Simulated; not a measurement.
# MgO2: a trial structure relaxed, part 2 of 2

Where does MgO2 go from the start given, tetragonal zirconia type (P4_2/nmc, No. 137)?

DFT PBE, scalar-relativistic, plane waves, PAW.

## Step 4: Relaxing cell and atoms (candidate A)

input.yaml

```yaml
crystal:
  lattice:
    - [-1.7896526059, 1.7896526059, 2.4603168465]
    - [1.7896526059, -1.7896526059, 2.4603168465]
    - [1.7896526059, 1.7896526059, -2.4603168465]
  atoms:
    - { symbol: Mg, position: [0.0, 0.0, 0.0] }
    - { symbol: O, position: [0.75, 0.25, 0.5], spin: 1.05 }
    - { symbol: O, position: [0.25, 0.75, 0.5], spin: 1.05 }
basis:
  ecutwfc: 420
kpoints:
  mp_grid: { grid: [18, 18, 18] }
hamiltonian:
  xc: pbe
scf:
  occupations: { method: gaussian, width: 0.1 }
output:
  forces: true
  stress: true
  eigenvalues: true
  populations: true
magnetization:
  spin_polarized: true
relax:
  adjacent_minimum: "off"
  f_tol: 0.01
  max_steps: 80
  cell: { stress_tol: 0.05 }
```

Launch:

```console
$ dft run input.yaml --threads 1 --pin off --max-ram 2560MiB --backend cpu --events-out ev --progress --plain --runs-dir out
```

Log, shortened:

```text
Warning: RAYON_NUM_THREADS=1 ignored (pool sized by the plan → 1); use --threads N
[...]
Pseudopotentials: kind: paw
Pseudopotential: Mg, paw, valence charge 10, recommended cutoff 420 eV (normal), Mg.paw
Pseudopotential: O, paw, valence charge 6, recommended cutoff 420 eV (normal), O.paw
Functional definition: PBE
[...]
Crystal: 3 atoms, lattice volume = 31.520 Å³
Basis set: ecut = 420 eV, 601 PW (Γ), exchange–correlation on 48×48×48 points (8 copies of the dense FFT grid, shifted against one another)
Bands: 17, of which v1, the nominal top of the filled ones, is band 11 counted from 1 (10 counted from 0)
Symmetry: 16 space group operations
Space group: I4/mmm (ITA 139), of the structure as read, at distance tolerance 3.2e-5 Å
Magnetic group: BNS 139.531 (UNI 1191), of the structure as read, at distance tolerance 3.2e-5 Å
k-points: 480 of 5832
[...]
Starting moments: Σ|m| = 2.1 μB on 2 of 3 sites
[...]
--- Relaxed structure (5 steps of the walk, 5 accepted, 2 SCFs on fresh bases) ---
  F+E_penalty+E_count = -3057.02138567 eV   max|allowed force component| = 2.602e-18 eV/Å   (the final SCF, on the basis selected at the relaxed cell)
  cell:  # Å, volume = 31.5182 Å³
    - [-1.7733693729681617, 1.7733693729681617, 2.5055478218413723]
    - [1.7733693729681617, -1.7733693729681617, 2.5055478218413723]
    - [1.7733693729681617, 1.7733693729681617, -2.5055478218413723]
  atoms:
    - { symbol: Mg, position: [-1.8717833002203857e-35, 8.728829240750636e-36, 9.580934426864139e-36] }
    - { symbol: O, position: [0.75, 0.24999999999999994, 0.49999999999999994] }
    - { symbol: O, position: [0.24999999999999994, 0.75, 0.49999999999999994] }
--- Löwdin populations: 3 sites ---
  site symbol       q [e]    m [muB]
     0     Mg      8.4073    -0.0336
     1      O      6.7479     1.0271
     2      O      6.7479     1.0271
  spilling = 0.004401 (of n_electrons = 22.000000)
```

Wall time 2.4 min (1 thread of Arm Neoverse V2, shared host); peak memory 0.61 GiB.

The steps of the relaxation:

| step | energy from step 1 (eV/cell) | largest force component (eV/Å) | pressure (GPa) | volume (Å³) |
| --- | --- | --- | --- | --- |
| 1 | 0.0000 | 0.0000 | -0.02 | 31.52 |
| 2 | -0.0021 | 0.0000 | -0.02 | 31.52 |
| 3 | -0.0030 | 0.0000 | -0.01 | 31.52 |
| 4 | -0.0030 | 0.0000 | 0.00 | 31.52 |
| 5 | -0.0034 | 0.0000 | 0.01 | 31.52 |
| 6 | -0.0034 | 0.0000 | 0.00 | 31.52 |
| 7 | -0.0035 | 0.0000 | 0.00 | 31.52 |

Step 1 is the start. Steps 5, 7 each repeat the geometry before them on a plane-wave basis chosen anew, so the energy can jump there without any move.

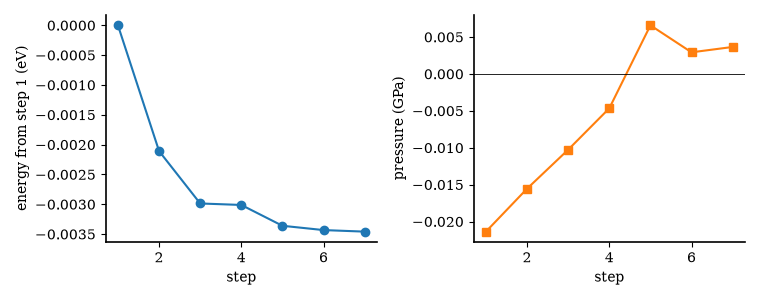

Energy and pressure along the relaxation.

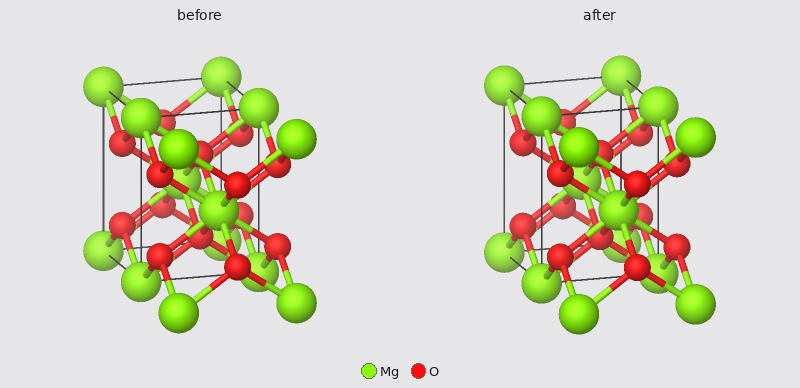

Before and after, at one scale. The change is too small to see at this scale.

Lengths and angles in the start's conventional setting:

|  | before | after | change |
| --- | --- | --- | --- |
| a (Å) | 3.579 | 3.547 | -0.9 % |
| b (Å) | 3.579 | 3.547 | -0.9 % |
| c (Å) | 4.921 | 5.011 | +1.8 % |
| volume (Å³/atom) | 10.51 | 10.51 | 0.0 % |
| shortest distance (Å) | 2.172 | 2.171 | 0.0 % |
| space group (0.01 Å) | I4/mmm | Fm-3m | changed |

The run keeps the 16 symmetry operations of the start, so it could not have lowered the symmetry.

By site:

```csv
atom,moment in the atom's sphere (μB),Löwdin electrons
Mg1,0.00,8.41
O2,0.96,6.75
O3,0.96,6.75
```

## Step 5: Ranking

This closing draws on all 2 parts. Changes of volume or cell count from the first structure of part 1.

Formation energies count from the elements, computed with the same settings in runs not shown here.

Rows marked E are candidates relaxed earlier by the same steps.

```
candidate                                         start  space group at the end  atoms  volume (Å³/atom)  energy above the lowest (meV/atom)  gap on the mesh (eV)  formation energy (eV/atom)  largest moment (μB)
        A  tetragonal zirconia type (P4_2/nmc, No. 137)                   Fm-3m      3             10.51                                 0.0                  0.00                      -1.094                 0.96
       E1                     CaCl2 type (Pnnm, No. 58)                    Pnnm      6             11.67                                57.2                  0.00                      -1.036                 0.90
```

In words: A (Fm-3m) is lowest, 57 meV/atom under E1. The ranking holds among these candidates alone. Candidate A ended in another space group than at the start: P4_2/nmc to Fm-3m. With -1.09 eV/atom the lowest lies under the elements, which doesn't yet make it stable against other compounds of them.
